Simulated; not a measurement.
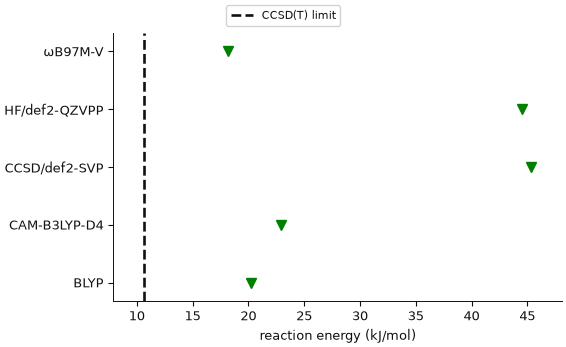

Electronic reaction energy of CH₃FO₂ (OC(O)F) + SiH₄S ([SiH3]S) → CH₅FOSSi (OC(F)S[SiH3]) + H₂O (O) (SMILES in brackets) at several levels (functionals in def2-TZVPP unless a basis is named), isolated molecules at PBE0-D4 triple-zeta geometries, minima by their frequencies, no zero-point or thermal terms. The line is frozen-core CCSD(T) at the basis limit (MP2 extrapolated from triple and quadruple zeta, plus CCSD(T) less MP2 in a smaller set). No dispersion term is added to BLYP. The distance of CCSD/def2-SVP to the limit includes basis error. The limit lies 9.1 kJ/mol from CCSD(T)/def2-TZVPP, so the line itself is uncertain by a part of that.

Which level comes closest to the line (CCSD(T) limit), and which misses most?

Closest ωB97M-V (18.2 kJ/mol), against 10.7 kJ/mol; farthest CCSD/def2-SVP (45.4 kJ/mol).

What range do the values span, the line included?

From 10.7 kJ/mol (CCSD(T) limit) to 45.4 kJ/mol (CCSD/def2-SVP).

Note: one conformer of each flexible molecule.
